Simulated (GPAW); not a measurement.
**BiSb (puckered monolayer): changed settings of a GW run in GPAW**

A base run on BiSb (puckered monolayer), then changed inputs.

Main program and level: GPAW 26.7.0; LDA and many-body steps on it, plane waves.

### Step 1. The structure

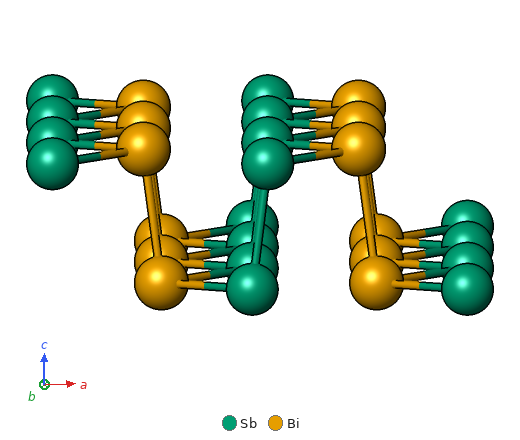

Start, viewed nearly edge on; antimony teal, bismuth orange. 2×3×1 cells are drawn. Some periodic images of atoms are drawn too.

The cell holds 4 atoms: 2 Sb and 2 Bi. Cell: a = 4.710 Å, b = 4.397 Å, c = 13.700 Å, α = 90.0°, β = 90.0°, γ = 90.0°. Vacuum lies along c.

As a file:

```xyz
4
Lattice="4.7098 0.0000 0.0000 0.0000 4.3972 0.0000 0.0000 0.0000 13.7000" Properties=species:S:1:pos:R:3
Sb    0.1698    0.0000    8.2307
Bi    2.1572    2.1986    8.3214
Bi    2.5526    2.1986    5.3786
Sb    4.5400    0.0000    5.4693
```

The structure was relaxed with LDA. The runs that relaxed it are not among those shown. Spin-orbit coupling is left out unless a step names it.

### Step 2. Base

This step: GPAW 26.7.0; G0W0 on LDA, plane waves, PAW.

Now the one-shot GW correction: screening in the RPA, then the self-energy of the levels asked for.

Contents of run.py:

```python
import json
import numpy as np
from gpaw.mpi import world
from gpaw.response.g0w0 import G0W0

gw = G0W0('full.gpw',
    filename='gw',
    kpts=[0],
    bands=(28, 32),
    ecut=18,
    nbands=49,
    truncation='2D',
    integrate_gamma='sphere',
    q0_correction=True,
    frequencies={'type': 'nonlinear', 'domega0': 0.15, 'omega2': 15.0},
    eta=0.1,
    nblocksmax=True)
gw.calculate()
res = {mode: {k: v for k, v in r.items() if k != 'sigma_eskwn'}
       for mode, r in gw.all_results.items()}

if world.rank == 0:
    with open('result.json', 'w') as f:
        json.dump(res, f, default=lambda x: x.tolist())
```

Command:

```
mpirun -n 8 gpaw python run.py
```

Numbers of over 12 decimals in the logs are rounded to 6 here.

The program printed:

```text
Using integrator: PointIntegrator
NonLinearFrequencyDescriptor(from 0.000 to 38.882 eV, 126 points)
Nonperiodic BCs:  [False False  True]
Using integrator: PointIntegrator
NonLinearFrequencyDescriptor(from 0.000 to 38.882 eV, 126 points)
Nonperiodic BCs:  [False False  True]
Applying analytical 2D correction to W:
    Evaluating Gamma point contribution to W on a 23x25x1 grid
  ___  _ _ _
 |   || | | |
 | | || | | |
 |__ ||_____|
 |___|

BZ k-points: Symmetries present (total): 4

  [... matrices ...]
16 k-points: 4 x 4 x 1 Monkhorst-Pack grid + [1/8,1/8,0.000000]
9 k-points in the irreducible part of the Brillouin zone
       k-points in crystal coordinates                weights
   0:     0.00000000    0.00000000    0.00000000          1/16
   1:     0.00000000    0.25000000    0.00000000          2/16
   2:     0.00000000    0.50000000    0.00000000          1/16
   3:     0.25000000    0.00000000    0.00000000          2/16
   4:     0.25000000    0.25000000    0.00000000          4/16
   5:     0.25000000    0.50000000    0.00000000          2/16
   6:     0.50000000    0.00000000    0.00000000          1/16
   7:     0.50000000    0.25000000    0.00000000          2/16
   8:     0.50000000    0.50000000    0.00000000          1/16

Distributing spins, k-points and bands (1 x 1 x 4) over 2 processes
Number of blocks: 4

Quasi particle states:
k-points (IBZ indices): [0]
Band range: (28, 32)
  [... matrices ...]
Computational parameters:
Plane wave cut-off: 18 eV
Number of bands: 49
Coulomb cutoff: 2D
Broadening: 0.1 eV

fxc modes: GW
Kernel: RPA
Using full-frequency real axis integration
Summing all q:

Calculating screened Coulomb potential
2D Coulomb truncation
NonLinearFrequencyDescriptor(from 0.000 to 38.882 eV, 126 points)
Removing empty qpoint cache files...

Calculating chi0 body with:
    Ground state adapter containing:
    Number of spins: 1
    Number of kpoints: 16
    Number of irreducible kpoints: 9
    Number of completely occupied states: 30
    Number of partially occupied states: 30
    Occupied states memory: 18.45703125 M / cpu

    Linear response parametrization:
    q_c: [0.0, 0.0, 0.0]
    Number of frequency points: 126
    Planewave cutoff: 18.0
    Number of bands: 49
    Number of planewaves: 57
    Broadening (eta): 0.1
    comm.size: 8
    kncomm.size: 2
    blockcomm.size: 4

    Memory estimate of potentially large arrays:
        chi0_wGG: 1.561638 M / cpu
Integrating chi0 body.

Symmetries of q_c:
    Direct symmetries (Uq -> q): 4
    Indirect symmetries (TUq -> q): 0
In total 4 allowed symmetries.

  [... matrices ...]
9 groups of equivalent kpoints. 43.75% reduction.

Integral kind: spectral function
Integrating chi0 head and wings.

Symmetries of q_c:
    Direct symmetries (Uq -> q): 4
    Indirect symmetries (TUq -> q): 0
In total 4 allowed symmetries.

  [... matrices ...]
9 groups of equivalent kpoints. 43.75% reduction.

Integral kind: spectral function wings

Calculating chi0 body with:
    Ground state adapter containing:
    Number of spins: 1
    Number of kpoints: 16
    Number of irreducible kpoints: 9
    Number of completely occupied states: 30
    Number of partially occupied states: 30
    Occupied states memory: 18.45703125 M / cpu

    Linear response parametrization:
[... the further q-points ...]

Results:
f:      Occupation numbers
eps:     KS-eigenvalues [eV]
vxc:     KS vxc [eV]
exx:     Exact exchange [eV]
sigma:   Self-energies [eV]
dsigma:  Self-energy derivatives
Z:       Renormalization factors
qp:      QP-energies [eV]

k-point 0 (0): (0.000, 0.000, 0.000)                GW
band       f     eps     vxc     exx   sigma  dsigma       Z      qp
                                                                   GW
  28   1.000  -0.911 -13.356 -14.547   2.248  -0.450   0.690  -0.182
  29   1.000   0.499 -13.973 -14.715   1.856  -0.417   0.706   1.285
  30   0.000   0.800 -10.165  -6.806  -1.841  -0.391   0.719   1.890
  31   0.000   2.757 -10.745  -6.872  -2.191  -0.399   0.715   3.960
```

Wall time 17 s (8 MPI ranks of Arm Neoverse V2, shared host); peak memory 2.7 GiB; 2.3 min of CPU time.

Numbers from this step:

* G0W0 gap on the points computed: 0.6051 eV
* least direct G0W0 gap on the computed points: 0.6051 eV
* Z at the valence top: 0.7056
* Z at the conduction bottom: 0.7187
* starting gap on the mesh: 0.3008 eV
* k of the valence top: 0, 0, 0
* k of the conduction bottom: 0, 0, 0

The gap on the mesh goes from 0.30 eV to 0.61 eV, a correction of +0.30 eV.

### Step 3. Unknown kernel

This step: G0W0 with a vertex from the B3LYP kernel on LDA, plane waves, PAW.

Changes to run.py since step 2:

```diff
@@ -9,4 +9,4 @@
     bands=(28, 32),
-    ecut=18,
-    nbands=49,
+    ecut=24,
+    nbands=75,
     truncation='2D',
@@ -16,3 +16,4 @@
     eta=0.1,
-    nblocksmax=True)
+    nblocksmax=True,
+    xc='B3LYP')
 gw.calculate()
```

Command:

```
mpirun -n 8 gpaw python run.py
```

The program printed:

```text
Using integrator: PointIntegrator
NonLinearFrequencyDescriptor(from 0.000 to 46.717 eV, 137 points)
Nonperiodic BCs:  [False False  True]
Using integrator: PointIntegrator
NonLinearFrequencyDescriptor(from 0.000 to 46.717 eV, 137 points)
Nonperiodic BCs:  [False False  True]

--- the script ended with ---
AttributeError: 'XCFlags' object has no attribute 'xc'
```

Elapsed: 12 s, on 8 MPI ranks; peak memory 1.5 GiB.

The run stopped with an error after 12 s.

The program's words: AttributeError: 'XCFlags' object has no attribute 'xc'

The fault put into this input: unknown kernel.

### Step 4. Side by side

Times are wall times on 8 MPI ranks of Arm Neoverse V2, shared host, good to a factor of about two.

```
 run   mesh  bands  screening cutoff (eV)  DFT gap (eV)  gap on the mesh (eV)  direct (eV)  time
base  4×4×1     49                     18         0.301                 0.605        0.605  17 s
```

### Step 5. What came out

```
base         : 0.605 eV
known limits : not at the basis limit; model gap, bands may invert with spin-orbit coupling; no spin-orbit coupling
```

In words: Bands and cutoff are finite, so the gap is not at the basis limit. The miss can reach some tenths of an eV and take either sign; the mesh is an error of its own. These stock PAW sets were not made for GW. In the G0W0 run levels were corrected at 1 k point alone, so a gap called «on the mesh» is the least over those, and an edge elsewhere would be missed. A denser mesh or path gives a starting gap of 0.22 eV: the GW mesh misses a band edge, so its gaps are not the fundamental one. Mesh or cutoff lie under what a gap needs, so these runs test behaviour and cost; their gaps are not to be quoted. Where an edge is built on 6p states of lead, bismuth or thallium, scalar-relativistic gaps usually stand too wide, by a few tenths to over one eV. With atoms this heavy and so narrow a gap, spin-orbit coupling can invert the bands. These scalar-relativistic gaps are then model values, not to be set against experiment, and a spin-orbit change taken from DFT can't simply be added.

[Paths, hosts, dates, memory and timing lines, banners, echoed tables and standing remarks are left out of the program output.]

[Logs are printed without paths, hosts, clocks, repeated set-up lines and the standing remarks that a program may print on its own settings, such as how far it seeks lower states.]

[Runs of the session that timed out or met a known fault of the program may be left out.]

[Hosts, paths, dates, database ids (printed as entryN), source tags and the programs' standing remarks are cut or masked in the printed files.]
